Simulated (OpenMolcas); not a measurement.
# Run report: NF3 (charge +1), single-point calculation

NF3, charge +1, multiplicity 2, computed with NEVPT2/STO-3G (OpenMolcas 26.06).

The geometry is that of the parent species in another charge or spin state. The geometry comes from this level: GFN2-xTB.

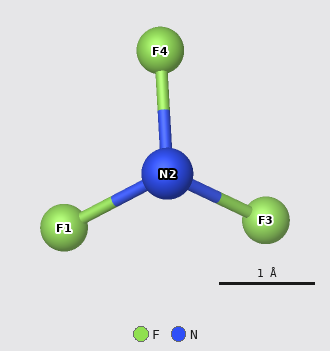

Fig. 1: The input geometry (ball-and-stick view, seen on its broad side; atoms are numbered from 1 in the order of the input). Bond lengths as drawn: F–N 1.36 Å.

### Input
```
* F3N NEVPT2

&GATEWAY
  BASLIB = $CurrDir
  COORD = mol.xyz
  BASIS = STO-3G
  GROUP = NoSym

&SEWARD

&RASSCF
  FILEORB = $CurrDir/step2.RasOrb
  SPIN = 2
  NACTEL = 3 0 0
  INACTIVE = 15
  RAS2 = 3
  ORBLISTING = Nothing
  ORBAPPEAR = Compact

&CASPT2
  SC-NEVPT2
  FROZEN = 4
```

### File mol.xyz
```
4

F      0.623050    -0.000560     1.070480
N      0.341300    -0.071640    -0.257040
F     -0.635810    -1.014280    -0.318110
F     -0.328540     1.086490    -0.495330
```

Machine: 1 thread of Intel Xeon (Granite Rapids), 64 GiB of memory available, shared host.

Command:
```bash
export MOLCAS_MEM=1860
pymolcas step4.input > step4.log
```

### Output
```
--- Start Module: gateway ---

                                              &GATEWAY

                       available to each process: 1.9 GB of memory, 1 thread

 Basis Set     1 Label: F.STO-3G
 Basis set is read from library:.
 basistype.tbl is not found

 Basis Set     2 Label: N.STO-3G
 Basis set is read from library:.
 basistype.tbl is not found

 Basis Set     3 Label: F.STO-3G
 Basis set is read from library:.
 basistype.tbl is not found

++    Symmetry information:
      ---------------------

                    Character Table for C1

                             E
                    a        1  x, y, xy, Rz, z, xz, Ry, yz, Rx, I
--

++    Basis set information:
      ----------------------

      Basis set label: F.STO-3G.........

      Electronic valence basis set:
      ------------------
      Associated Effective Charge   9.000000 au
      Associated Actual Charge      9.000000 au
      Nuclear Model: Point charge

      Shell  nPrim  nBasis  Cartesian Spherical Contaminant
         s       6       2        X
         p       3       1        X

      Basis set label: N.STO-3G.........

      Electronic valence basis set:
      ------------------
      Associated Effective Charge   7.000000 au
      Associated Actual Charge      7.000000 au
      Nuclear Model: Point charge

      Shell  nPrim  nBasis  Cartesian Spherical Contaminant
         s       6       2        X
         p       3       1        X

      Basis set label: F.STO-3G.........

      Electronic valence basis set:
      ------------------
      Associated Effective Charge   9.000000 au
      Associated Actual Charge      9.000000 au
      Nuclear Model: Point charge

      Shell  nPrim  nBasis  Cartesian Spherical Contaminant
         s       6       2        X
         p       3       1        X
--

++    Molecular structure info:
      -------------------------

                    ************************************************
                    **** Cartesian Coordinates / bohr, angstrom ****
                    ************************************************

     Center  Label                x              y              z                     x              y              z
        1      F1               1.177394      -0.001058       2.022914              0.623050      -0.000560       1.070480
        2      N2               0.644964      -0.135380      -0.485735              0.341300      -0.071640      -0.257040
        3      F3              -1.201507      -1.916711      -0.601141             -0.635810      -1.014280      -0.318110
        4      F4              -0.620851       2.053169      -0.936038             -0.328540       1.086490      -0.495330

                    ***************************************
                    *    InterNuclear Distances / bohr    *
                    ***************************************

               1 F1            2 N2            3 F3            4 F4
    1 F1       0.000000
    2 N2       2.568043        0.000000
    3 F3       4.026731        2.568251        0.000000
    4 F4       4.026031        2.568035        4.026073        0.000000

                    *******************************************
                    *    InterNuclear Distances / angstrom    *
                    *******************************************

               1 F1            2 N2            3 F3            4 F4
    1 F1       0.000000
    2 N2       1.358950        0.000000
    3 F3       2.130854        1.359060        0.000000
    4 F4       2.130484        1.358945        2.130506        0.000000

                    **************************************
                    *    Valence Bond Angles / degree    *
                    **************************************
                          Atom centers                 Phi
                      1 F1       2 N2       3 F3       103.25
                      1 F1       2 N2       4 F4       103.23
                      3 F3       2 N2       4 F4       103.23
--

            Nuclear Potential Energy            133.94849326 au

--- Stop Module: gateway /rc=_RC_ALL_IS_WELL_ ---

--- Start Module: seward ---

                                              &SEWARD

                       available to each process: 1.9 GB of memory, 1 thread

               SEWARD will generate:
                  Multipole Moment integrals up to order  2
                  Kinetic Energy integrals
                  Nuclear Attraction integrals (point charge)
                  One-Electron Hamiltonian integrals
                  Velocity integrals
                  Orbital angular momentum around ( -0.0454   0.0095   0.0342 )
                  Velocity quadrupole around ( -0.0454   0.0095   0.0342 )
                  Two-Electron Repulsion integrals

                   Integrals are discarded if absolute value <: 1.00E-14
                   Integral cutoff threshold is set to       <: 1.00E-16

            Nuclear Potential Energy            133.94849326 au

      Basis set specifications :
      Symmetry species         a
      Basis functions           20

--- Stop Module: seward /rc=_RC_ALL_IS_WELL_ ---

--- Start Module: rasscf ---

                                              &RASSCF

                       available to each process: 1.9 GB of memory, 1 thread

      Header of the ONEINT file:
      --------------------------

      OrdInt status: non-squared

      Cartesian coordinates in angstrom:
      -----------------------------------------------------
      No.  Label        X            Y            Z
      -----------------------------------------------------
       1   F1         0.62305000  -0.00056000   1.07048000
       2   N2         0.34130000  -0.07164000  -0.25704000
       3   F3        -0.63581000  -1.01428000  -0.31811000
       4   F4        -0.32854000   1.08649000  -0.49533000
      -----------------------------------------------------
      Nuclear repulsion energy =  133.94849326

++    Wave function specifications:
      -----------------------------

      Number of closed shell electrons          30
      Number of electrons in active shells       3
      Max number of holes in RAS1 space          0
      Max nr of electrons in RAS3 space          0
      Number of inactive orbitals               15
      Number of active orbitals                  3
      Number of secondary orbitals               2
      Spin quantum number                      0.5
      State symmetry                             1
--

++    Orbital specifications:
      -----------------------

      Symmetry species                           1
                                                 a
      Frozen orbitals                            0
      Inactive orbitals                         15
      Active orbitals                            3
      RAS1 orbitals                              0
      RAS2 orbitals                              3
      RAS3 orbitals                              0
      Secondary orbitals                         2
      Deleted orbitals                           0
      Number of basis functions                 20
--

++    CI expansion specifications:
      ----------------------------

      Number of CSFs                             8
      Number of determinants                     9
      Number of root(s) required                 1
      Root chosen for geometry opt.              1
      CI root used                               1

      highest root included in the CI            1
      max. size of the explicit Hamiltonian      8
--

++    Optimization specifications:
      ----------------------------

      RASSCF algorithm: Conventional
      Maximum number of macro iterations       200
      Maximum number of SX iterations          100
      Threshold for RASSCF energy            1.000E-08
      Threshold for max MO rotation          1.000E-01
      Threshold for max BLB element          1.000E-04
      Level shift parameter                  5.000E-01
      Make Quasi-Newton update
--

      The MO-coefficients are taken from the file:
      step2.RasOrb
      Title: RASSCF average (pseudo-natural) orbitals

      Total molecular charge    1.00

      ************************************************************************************************************************
      *                                            Wave function control section                                             *
      ************************************************************************************************************************

                                         RASSCF iterations: Energy and convergence statistics
                                         ----------------------------------------------------

          iter iter root      energy       change     param      element    value   shift minimum  type update hh:mm:ss
 Nr of preliminary CI iterations:   1
        1   1    4    1  -347.42515059    0.00E+00  -1.58E-05    8  20 1 -1.20E-05   0.21   0.00    SX    NO    0:00:00
        2   1    3    1  -347.42515059   -3.70E-10   1.13E-05    9  19 1  4.36E-06   0.21   0.00    SX    NO    0:00:00
        3   1    3    1  -347.42515059   -1.25E-10   8.59E-06   14  18 1 -2.21E-06   0.21   0.00    SX    NO    0:00:00
        4   1    3    1  -347.42515059   -6.20E-11   6.69E-06   13  18 1 -1.58E-06   0.21   0.00    SX    NO    0:00:00
      Convergence after  4 iterations
        5   1    3    1  -347.42515059   -3.51E-11   6.69E-06   13  18 1 -1.47E-06   0.21   0.00    SX    NO    0:00:00

      ************************************************************************************************************************
                                                      Wave function printout:
                       occupation of active orbitals, and spin coupling of open shells (u,d: Spin up or down)
      ************************************************************************************************************************

      Note: transformation to natural orbitals
      has been made, which may change the order of the CSFs.

      printout of CI-coefficients larger than  0.05 for root  1
      energy=    -347.425151
      conf/sym  111     Coeff  Weight
             1  2u0   0.98746 0.97508
             5  02u   0.05724 0.00328
             8  0u2   0.13829 0.01912

      Natural orbitals and occupation numbers for root  1
      sym 1:   1.952741   1.000852   0.046406

      ************************************************************************************************************************
      *                                                    Final results                                                     *
      ************************************************************************************************************************

++    Final optimization conditions:
      ------------------------------

      Average CI energy                            -347.42515059
      RASSCF energy for state  1                   -347.42515059
      Super-CI energy                                -0.00000000
      RASSCF energy change                           -0.00000000
      Max change in MO coefficients              -6.463E-06
      Max non-diagonal density matrix element     6.689E-06
      Maximum BLB matrix element                 -1.466E-06
      (orbital pair  13,  18 in symmetry   1)
      Norm of electronic gradient            3.253E-06
--

      Final state energy(ies):
      ------------------------

::    RASSCF root number  1 Total energy:   -347.42515059
      Von Neumann Entropy (Root   1) =  0.65948

      Mulliken population analysis for root number:  1
      -----------------------------------------------

++    Molecular charges:
      ------------------

      Mulliken charges per centre
      ---------------------------

                F1      N2      F3      F4
      Total    8.8223  6.5222  8.8223  8.8331

      N-E      0.1777  0.4778  0.1777  0.1669

      Total electronic charge=   33.000000

      Total            charge=    1.000000
--

      Expectation values of various properties for root number:  1
      -----------------------------------------------------------

++    Molecular properties:
      ---------------------

      Charge (e):
                      =    1.0000
      Dipole Moment (debye):
      Origin of the operator (angstrom)=   -0.0240    0.0050    0.0181
                   X=  6.3492E-01               Y= -1.2480E-01               Z= -4.8435E-01           Total=  8.0827E-01
      Center of Charge (angstrom)
                     X=    0.10817342               Y=   -0.02094021               Z=   -0.08275365
      Quadrupole Moment (debye*angstrom):
      Origin of the operator (angstrom)=   -0.0240    0.0050    0.0181
                  XX= -1.4796E+01              XY=  1.0537E-01              XZ=  4.0120E-01              YY= -1.4276E+01
                  YZ= -9.0121E-02              ZZ= -1.4567E+01
      In traceless form (debye*angstrom)
                  XX= -3.7441E-01              XY=  1.5805E-01              XZ=  6.0180E-01              YY=  4.0547E-01
                  YZ= -1.3518E-01              ZZ= -3.1054E-02
--

      Mulliken spin population analysis for root number:  1
      ---------------------------------------------------

++    Molecular charges:
      ------------------

      Mulliken spin population per centre
      ---------------------------

                F1      N2      F3      F4
      Total    0.1177  0.6610  0.1177  0.1036

      Total electronic spin=    1.000000
--

      Average orbitals are written to the RASORB file
      Natural orbitals for root   1 are written to the RASORB.1 file
      Spin density orbitals for root   1 are written to the SPDORB.1 file

--- Stop Module: rasscf /rc=_RC_ALL_IS_WELL_ ---

--- Start Module: caspt2 ---

                                              &CASPT2

                       available to each process: 1.9 GB of memory, 1 thread

 ###############################################################################
 ###    WARNING: User changed nr of frozen orbitals.                         ###
 ###############################################################################

++    Wave function specifications:
      -----------------------------

      Number of closed shell electrons          22
      Number of electrons in active shells       3
      Max number of holes in RAS1 space          0
      Max number of electrons in RAS3 space      0
      Number of inactive orbitals               11
      Number of active orbitals                  3
      Number of secondary orbitals               2
      Spin quantum number                      0.5
      State symmetry                             1
      Number of CSFs                             8
      Number of CASSCF root(s) available         1
      NEVPT2 state passed to geometry opt.       1
      A file JOBMIX will be created
      This is a CASSCF or RASSCF reference function
--

++    Orbital specifications:
      -----------------------

      Symmetry species                           1
                                                 a
      Frozen orbitals                            4
      Inactive orbitals                         11
      Active orbitals                            3
      Secondary orbitals                         2
      Deleted orbitals                           0
      Number of basis functions                 20
--

++    NEVPT2 specifications:
      ----------------------

      Type of calculation                        SS-NEVPT2
      Internal contraction for energies          partially and strongly contracted
                                                 (PC-NEVPT2 and SC-NEVPT2)
      Denominator threshold for SC-NEVPT2        1.00E-09
      Fock operator                              state-specific
      0th-order Hamiltonian                      DYALL
      IPEA shift                                 0.00
      Real shift                                 0.00
      Imaginary shift                            0.00
      The input orbitals will be transformed to quasi-canonical
--

--------------------------------------------------------------------------------
 Estimated memory requirements:
  POLY3 :                   250248
  RHS:                      251484
  SIGMA :                   251584
  PRPCTL:                        0
 Available workspace:    232490856

++ NEVPT2 computation for group   1

********************************************************************************
 Multi-State initialization phase begins for group   1
--------------------------------------------------------------------------------
********************************************************************************
 Compute H0 matrices for state    1
--------------------------------------------------------------------------------
--------------------------------------------------------------------------------
 H0 matrices have been computed.

********************************************************************************
  NEVPT2 EQUATION SOLUTION
--------------------------------------------------------------------------------

  Total nr of NEVPT2 parameters:
   Before reduction:        2440
   After  reduction:        1955

 Variance of |WF0>:       0.2546831921
-----------------------------------------------------------------------------------------------------------------------------

  FINAL PC-NEVPT2 RESULT:

      Reference energy:        -347.4251505858
      E2 (Non-variational):      -0.1125260187
      E2 (Variational):          -0.1125260187
      Total energy:            -347.5376766045
      Residual norm:              0.0000000000
      Reference weight:           0.94843

      Contributions to the PC-NEVPT2 correlation energy
      Active & Virtual Only:         -0.0010561351
      One Inactive Excited:          -0.0332020625
      Two Inactive Excited:          -0.0782678211

  FINAL SC-NEVPT2 RESULT:

      Reference energy:        -347.4251505858
      E2 (Non-variational):      -0.1115492281
      E2 (Variational):          -0.1115492281
      Total energy:            -347.5366998139
      Residual norm:              0.0000000000
      Reference weight:           0.95020

      Contributions to the SC-NEVPT2 correlation energy
      Active & Virtual only:         -0.0010470414
      One Inactive Excited:          -0.0323845340
      Two Inactive Excited:          -0.0781176527

   (Skip denominator check etc. with SC-NEVPT2 wavefunction)

   (Skipping property calculation,
    use PROP keyword to activate)
--

  Total SC-NEVPT2 energies:
::    SC-NEVPT2 Root  1     Total energy:   -347.53669981

  A NEW JOBIPH FILE NAMED 'JOBMIX' IS PREPARED.
********************************************************************************
--- Stop Module: caspt2 /rc=_RC_ALL_IS_WELL_ ---

.##################.
.# Happy landing! #.
.##################.

    Timing: Wall=0.95 User=0.67 System=0.27
```

### Results in brief

```csv
quantity,value
outcome,converged
total energy,−347.536700 hartree
basis functions,20
wall time,1.1 s
peak memory,0.37 GiB
```
